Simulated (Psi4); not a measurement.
**Property calculation of BNH6**

BNH6, computed with M06-2X/3ZaPa-NR, RKS (Psi4 1.11).

The geometry comes from this level: PBE0-D4/def2-TZVP.

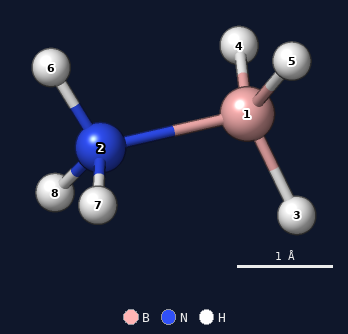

Fig. 1: The structure (ball-and-stick view, seen at a tilt; atoms are numbered from 1 in the order of the input). Bond lengths as drawn: B–H 1.21 Å, B–N 1.64 Å and H–N 1.01 Å.

## Input (bh6n.dat)
```
memory 1600 mb

molecule molecule1 {
  B     -0.36150461     0.47394331    -1.46529364
  N      0.39022844    -0.48206913     1.38271261
  H     -0.14777658    -1.37647651    -2.79868439
  H     -2.51824903     1.22775506    -1.29861979
  H      1.14215047     2.12896545    -1.96229161
  H      0.26607344     0.95809115     2.64315993
  H      2.18565724    -1.15518958     1.42731014
  H     -0.78234662    -1.88311208     1.96626003
  units au
  symmetry c1
}

set {
  basis                3ZaPa-NR
  puream               true
  scf_type             df
  dft_radial_points    99
  dft_spherical_points 590
}

energy_value, wavefunction = energy('m06-2x', return_wfn=True)
oeprop(wavefunction, 'DIPOLE', 'QUADRUPOLE', 'MULLIKEN_CHARGES', 'LOWDIN_CHARGES', title='M06-2X')
print_variables()
```

Machine: 1 thread of Intel Xeon (Sapphire Rapids), 16 GiB of memory available, shared host.

Run as:
```bash
psi4 bh6n.dat bh6n.out -n 1
```

## Output
```
Psi4 1.11 release

   => Loading Basis Set <=

    Name: 3ZAPA-NR
    Role: ORBITAL
    Keyword: BASIS

         ---------------------------------------------------------
                                   SCF
                              RKS Reference
                        1 Threads,   1525 MiB Core
         ---------------------------------------------------------

  ==> Geometry <==

    Molecular point group: c1
    Full point group: C1

    Geometry (in Bohr), charge = 0, multiplicity = 1:

       Center              X                  Y                   Z               Mass
    ------------   -----------------  -----------------  -----------------  -----------------
         B           -0.414021217365     0.526533364388    -1.568557854352    11.009305360000
         N            0.337711832635    -0.429479075612     1.279448395648    14.003074004430
         H           -0.200293187365    -1.323886455612    -2.901948604352     1.007825032230
         H           -2.570765637365     1.280345114388    -1.401884004352     1.007825032230
         H            1.089633862635     2.181555504388    -2.065555824352     1.007825032230
         H            0.213556832635     1.010681204388     2.539895715648     1.007825032230
         H            2.133140632635    -1.102599525612     1.324045925648     1.007825032230
         H           -0.834863227365    -1.830522025612     1.862995815648     1.007825032230

  Running in c1 symmetry.

  Rotational constants: A =      2.46006  B =      0.59897  C =      0.59896 [cm^-1]
  Rotational constants: A =  73750.85617  B =  17956.54549  C =  17956.43346 [MHz]
  Nuclear repulsion =   40.754562780604559

  Charge       = 0
  Multiplicity = 1
  Electrons    = 18
  Nalpha       = 9
  Nbeta        = 9

  ==> Algorithm <==

  SCF Algorithm Type is DF.
  DIIS enabled.
  MOM disabled.
  Fractional occupation disabled.
  Guess Type is SAD.
  Energy threshold   = 1.00e-06
  Density threshold  = 1.00e-06
  Integral threshold = 1.00e-12

  ==> Primary Basis <==

  Basis Set: 3ZAPA-NR
    Blend: 3ZAPA-NR
    Number of shells: 74
    Number of basis functions: 186
    Number of Cartesian functions: 204
    Spherical Harmonics?: true
    Max angular momentum: 3

  ==> DFT Potential <==

   => LibXC <=

    Version 7.1.2

   => Composite Functional: M06-2X <=

    Deriv               =              1
    GGA                 =           TRUE
    Meta                =           TRUE

    Exchange Hybrid     =           TRUE
    MP2 Hybrid          =          FALSE

   => Exchange Functionals <=

    1.0000   XC_HYB_MGGA_X_M06_2X

   => Exact (HF) Exchange <=

    0.5400               HF

   => Correlation Functionals <=

    1.0000   XC_MGGA_C_M06_2X

   => LibXC Density Thresholds  <==

    XC_MGGA_C_M06_2X:  1.00E-12
    XC_HYB_MGGA_X_M06_2X:  1.00E-15

   => Molecular Quadrature <=

    Radial Scheme          =       TREUTLER
    Pruning Scheme         =           NONE
    Nuclear Scheme         =       TREUTLER

    Blocking Scheme        =         OCTREE
    BS radius alpha        =              1
    Pruning alpha          =              1
    Radial Points          =             99
    Spherical Points       =            590
    Total Points           =         446795
    Total Blocks           =           3227
    Max Points             =            256
    Max Functions          =            186
    Weights Tolerance      =       1.00E-15

   => Loading Basis Set <=

    Name: (3ZAPA-NR AUX)
    Role: JKFIT
    Keyword: DF_BASIS_SCF

  ==> Integral Setup <==

  DFHelper Memory: AOs need 0.204 GiB; user supplied 0.204 GiB.
  SCF_SUBTYPE=INCORE selected. In-core MEM_DF algorithm will be used.
  Using in-core AOs.

  ==> MemDFJK: Density-Fitted J/K Matrices <==

    J tasked:                   Yes
    K tasked:                   Yes
    wK tasked:                   No
    Memory [MiB]:               208
    Algorithm:                 Core
    Schwarz Cutoff:           1E-12
    Mask sparsity (%):       0.0058
    Fitting Condition:        1E-10

   => Auxiliary Basis Set <=

  Basis Set: (3ZAPA-NR AUX)
    Blend: AUG-CC-PVQZ-JKFIT
    Number of shells: 176
    Number of basis functions: 740
    Number of Cartesian functions: 1002
    Spherical Harmonics?: true
    Max angular momentum: 5

  Cached 14.3% of DFT collocation blocks in 0.780 [GiB].

  Minimum eigenvalue in the overlap matrix is 4.5726009786E-05.
  Reciprocal condition number of the overlap matrix is 2.9991095335E-06.
    Using symmetric orthogonalization.

  ==> Pre-Iterations <==

  SCF Guess: Superposition of Atomic Densities via on-the-fly atomic UHF (no occupation information).

   -------------------------
    Irrep   Nso     Nmo
   -------------------------
     A        186     186
   -------------------------
    Total     186     186
   -------------------------

  ==> Iterations <==

                           Total Energy        Delta E     RMS |[F,P]|

   @DF-RKS iter SAD:   -82.61653332386639   -8.26165e+01   0.00000e+00
   @DF-RKS iter   1:   -82.96804534541128   -3.51512e-01   3.70450e-03 DIIS/ADIIS
   @DF-RKS iter   2:   -83.02614340677252   -5.80981e-02   3.30628e-03 DIIS/ADIIS
   @DF-RKS iter   3:   -83.20025626574790   -1.74113e-01   3.84742e-04 DIIS/ADIIS
   @DF-RKS iter   4:   -83.20230693327936   -2.05067e-03   1.10809e-04 DIIS/ADIIS
   @DF-RKS iter   5:   -83.20253620289238   -2.29270e-04   1.56611e-05 DIIS
   @DF-RKS iter   6:   -83.20254143266477   -5.22977e-06   2.90546e-06 DIIS
   @DF-RKS iter   7:   -83.20254159787223   -1.65207e-07   3.32264e-07 DIIS
  Energy and wave function converged.

  ==> Post-Iterations <==

   Electrons on quadrature grid:
      Ntotal   =   17.9999994735 ; deviation = -5.265e-07

    Orbital Energies [Eh]
    ---------------------

    Doubly Occupied:

       1A    -14.823001     2A     -6.967241     3A     -1.057776
       4A     -0.624546     5A     -0.624514     6A     -0.595090
       7A     -0.422830     8A     -0.334933     9A     -0.334916

    Virtual:

      10A     -0.025464    11A      0.009643    12A      0.009644
      13A      0.021305    14A      0.046041    15A      0.047317
      16A      0.047317    17A      0.061348    18A      0.061349
      19A      0.079153    20A      0.106928    21A      0.106931
      22A      0.113131    23A      0.136415    24A      0.136423
      25A      0.142264    26A      0.187407    27A      0.192387
      28A      0.192390    29A      0.209948    30A      0.209948
      31A      0.257424    32A      0.257430    33A      0.275840
      34A      0.284948    35A      0.297172    36A      0.310643
      37A      0.318347    38A      0.318354    39A      0.360581
      40A      0.360588    41A      0.362410    42A      0.363147
      43A      0.363148    44A      0.376665    45A      0.389546
      46A      0.389552    47A      0.407781    48A      0.413075
      49A      0.449822    50A      0.449836    51A      0.470782
      52A      0.470787    53A      0.522860    54A      0.522865
      55A      0.535197    56A      0.546678    57A      0.603942
      58A      0.603952    59A      0.644640    60A      0.644645
      61A      0.665643    62A      0.666260    63A      0.666272
      64A      0.690602    65A      0.726551    66A      0.804705
      67A      0.831235    68A      0.831237    69A      0.899533
      70A      0.899541    71A      0.978414    72A      0.978419
      73A      0.998968    74A      1.090654    75A      1.090667
      76A      1.090969    77A      1.130724    78A      1.158530
      79A      1.225756    80A      1.282552    81A      1.282568
      82A      1.304510    83A      1.304515    84A      1.316811
      85A      1.392443    86A      1.392456    87A      1.467436
      88A      1.467447    89A      1.537675    90A      1.537697
      91A      1.607774    92A      1.650890    93A      1.650909
      94A      1.678081    95A      1.730825    96A      1.839016
      97A      1.839048    98A      2.003931    99A      2.033335
     100A      2.033346   101A      2.188550   102A      2.286128
     103A      2.286138   104A      2.325439   105A      2.325443
     106A      2.388079   107A      2.445940   108A      2.461700
     109A      2.461713   110A      2.514056   111A      2.514074
     112A      2.602362   113A      2.656465   114A      2.781060
     115A      2.781086   116A      2.874986   117A      2.875055
     118A      2.994718   119A      3.201759   120A      3.201827
     121A      3.204354   122A      3.208238   123A      3.301544
     124A      3.301566   125A      3.303565   126A      3.416918
     127A      3.439725   128A      3.439758   129A      3.461246
     130A      3.461260   131A      3.639561   132A      3.639580
     133A      3.648103   134A      3.786579   135A      3.884632
     136A      3.884714   137A      4.094516   138A      4.094560
     139A      4.195771   140A      4.266358   141A      4.310967
     142A      4.311015   143A      4.368082   144A      4.369253
     145A      4.418719   146A      4.418751   147A      4.469405
     148A      4.469449   149A      4.493575   150A      4.526371
     151A      4.550182   152A      4.550214   153A      4.585903
     154A      4.585910   155A      4.591442   156A      4.635959
     157A      4.804966   158A      4.805009   159A      4.863982
     160A      4.864041   161A      4.879544   162A      4.936846
     163A      4.936861   164A      4.980919   165A      5.210979
     166A      5.211010   167A      5.304287   168A      5.304293
     169A      5.316792   170A      5.408802   171A      5.536660
     172A      5.536714   173A      5.653875   174A      5.700701
     175A      5.700828   176A      5.925248   177A      5.942746
     178A      5.942932   179A      6.046120   180A      6.279056
     181A      6.322353   182A      6.322391   183A      7.312125
     184A      7.312192   185A     10.486213   186A     14.583729

    Final Occupation by Irrep:
              A
    DOCC [     9 ]
    NA   [     9 ]
    NB   [     9 ]

  @DF-RKS Final Energy:   -83.20254159787223

   => Energetics <=

    Nuclear Repulsion Energy =             40.7545627806045587
    One-Electron Energy =                -191.1346483732953629
    Two-Electron Energy =                  73.5340030529763027
    DFT Exchange-Correlation Energy =      -6.3564590581577116
    Empirical Dispersion Energy =           0.0000000000000000
    VV10 Nonlocal Energy =                  0.0000000000000000
    Total Energy =                        -83.2025415978722265

Computation Completed

Properties will be evaluated at   0.000000,   0.000000,   0.000000 [a0]

Properties computed using the SCF density matrix

 Multipole Moments:

 ------------------------------------------------------------------------------------
     Multipole            Electronic (a.u.)      Nuclear  (a.u.)        Total (a.u.)
 ------------------------------------------------------------------------------------

 L = 1.  Multiply by 2.5417464519 to convert [e a0] to [Debye]
 Dipole X            :          0.3819556            0.1242860            0.5062416
 Dipole Y            :         -0.4855555           -0.1581129           -0.6436684
 Dipole Z            :          1.4467005            0.4708985            1.9175991
 Magnitude           :                                                    2.0851321

 ------------------------------------------------------------------------------------

	total time  =         57 seconds =       0.95 minutes

Properties will be evaluated at   0.000000,   0.000000,   0.000000 [a0]

Properties computed using the M06-2X density matrix

 Multipole Moments:

 ------------------------------------------------------------------------------------
     Multipole            Electronic (a.u.)      Nuclear  (a.u.)        Total (a.u.)
 ------------------------------------------------------------------------------------

 L = 1.  Multiply by 2.5417464519 to convert [e a0] to [Debye]
 Dipole X            :          0.3819556            0.1242860            0.5062416
 Dipole Y            :         -0.4855555           -0.1581129           -0.6436684
 Dipole Z            :          1.4467005            0.4708985            1.9175991
 Magnitude           :                                                    2.0851321

 L = 2.  Multiply by 1.3450342976 to convert [e a0^2] to [Debye ang]
 Quadrupole XX       :        -26.8861810           14.7845602          -12.1016208
 Quadrupole XY       :          3.3702792           -3.3623926            0.0078867
 Quadrupole XZ       :        -10.0406329           10.0175729           -0.0230599
 Quadrupole YY       :        -28.5217097           16.4165093          -12.1052004
 Quadrupole YZ       :         12.7675901          -12.7382564            0.0293337
 Quadrupole ZZ       :        -62.2722662           50.0888127          -12.1834535
 Traceless XX        :         12.3405380          -12.3120672            0.0284708
 Traceless YY        :         10.7050092          -10.6801181            0.0248911
 Traceless ZZ        :        -23.0455472           22.9921853           -0.0533619

 ------------------------------------------------------------------------------------
  Mulliken Charges: (a.u.)
   Center  Symbol    Alpha    Beta     Spin     Total
       1     B     2.92997  2.92997  0.00000 -0.85994
       2     N     3.83641  3.83641  0.00000 -0.67281
       3     H     0.44359  0.44359  0.00000  0.11283
       4     H     0.44360  0.44360  0.00000  0.11279
       5     H     0.44356  0.44356  0.00000  0.11289
       6     H     0.30097  0.30097  0.00000  0.39806
       7     H     0.30096  0.30096  0.00000  0.39809
       8     H     0.30095  0.30095  0.00000  0.39809

   Total alpha =  9.00000, Total beta =  9.00000, Total charge = -0.00000

  Lowdin Charges: (a.u.)
   Center  Symbol    Alpha    Beta     Spin     Total
       1     B     2.60473  2.60473  0.00000 -0.20945
       2     N     3.41443  3.41443  0.00000  0.17113
       3     H     0.52561  0.52561  0.00000 -0.05122
       4     H     0.52561  0.52561  0.00000 -0.05122
       5     H     0.52562  0.52562  0.00000 -0.05124
       6     H     0.46801  0.46801  0.00000  0.06398
       7     H     0.46799  0.46799  0.00000  0.06402
       8     H     0.46800  0.46800  0.00000  0.06400

  Total alpha =  9.00000, Total beta =  9.00000, Total charge = -0.00000

  Variable Map:
  ----------------------------------------------------------------------------
  "CURRENT ENERGY"              =>     -83.202541597872
  "CURRENT REFERENCE ENERGY"    =>     -83.202541597872
  "DD SOLVATION ENERGY"         =>       0.000000000000
  "DFT FUNCTIONAL TOTAL ENERGY" =>     -83.202541597872
  "DFT TOTAL ENERGY"            =>     -83.202541597872
  "DFT VV10 ENERGY"             =>       0.000000000000
  "DFT XC ENERGY"               =>      -6.356459058158
  "GRID ELECTRONS ALPHA"        =>       8.999999736768
  "GRID ELECTRONS BETA"         =>       8.999999736768
  "GRID ELECTRONS TOTAL"        =>      17.999999473537
  "NUCLEAR REPULSION ENERGY"    =>      40.754562780605
  "ONE-ELECTRON ENERGY"         =>    -191.134648373295
  "PCM POLARIZATION ENERGY"     =>       0.000000000000
  "PE ENERGY"                   =>       0.000000000000
  "SCF ITERATION ENERGY"        =>     -83.202541597872
  "SCF ITERATIONS"              =>       7.000000000000
  "SCF TOTAL ENERGY"            =>     -83.202541597872
  "TWO-ELECTRON ENERGY"         =>      73.534003052976
  "XC GRID RADIAL POINTS"       =>      99.000000000000
  "XC GRID SPHERICAL POINTS"    =>     590.000000000000
  "XC GRID TOTAL POINTS"        =>  446795.000000000000

  Array Variable Map:
  ----------------------------------------------------------------------------
  "CURRENT DIPOLE"              =>       0.506241621062 ... 1.917599050728 1 by 3
  "M06-2X DIPOLE"               =>       0.506241621062 ... 1.917599050728 1 by 3
  "M06-2X QUADRUPOLE"           =>     -12.101620774491 ... -12.183453481841 1 by 6
  "SCF DIPOLE"                  =>       0.506241621062 ... 1.917599050728 1 by 3
  "SCF TOTAL ENERGIES"          =>     -82.616533323866 ... -83.202541597872 1 by 8

    Psi4 run time: 0:00:57.78
```

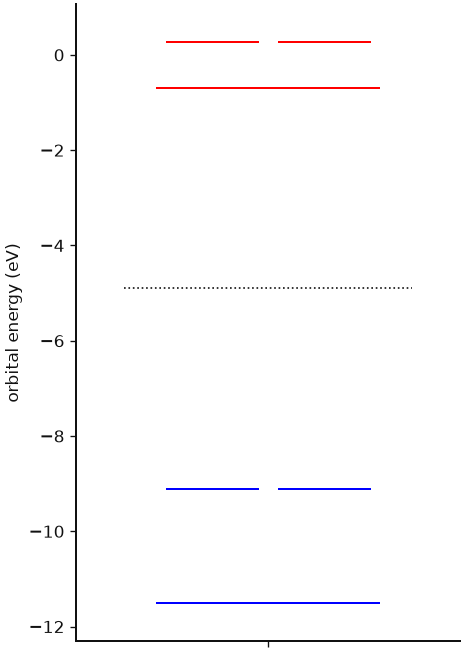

Fig. 2: Orbital energies near the frontier; the dotted line parts filled from empty levels, and levels within 0.02 eV of each other stand side by side. Highest filled −9.11 eV, lowest empty −0.69 eV, 8.42 eV apart.

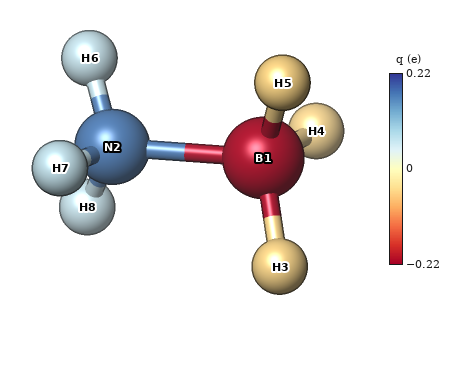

Fig. 3: Löwdin charges, as the colour of each atom (ball-and-stick view, seen at a tilt; atoms are numbered from 1 in the order of the input). By element: B −0.21, N +0.17 and H −0.05 to +0.06 e.

## Summary

```json
{"quantity": "outcome", "value": "converged"}
{"quantity": "total energy", "value": "−83.202542 hartree"}
{"quantity": "basis functions", "value": "186"}
{"quantity": "HOMO", "value": "−9.11 eV"}
{"quantity": "LUMO", "value": "−0.69 eV"}
{"quantity": "dipole moment", "value": "5.30 D"}
{"quantity": "wall time", "value": "59 s"}
{"quantity": "peak memory", "value": "1.3 GiB"}
```
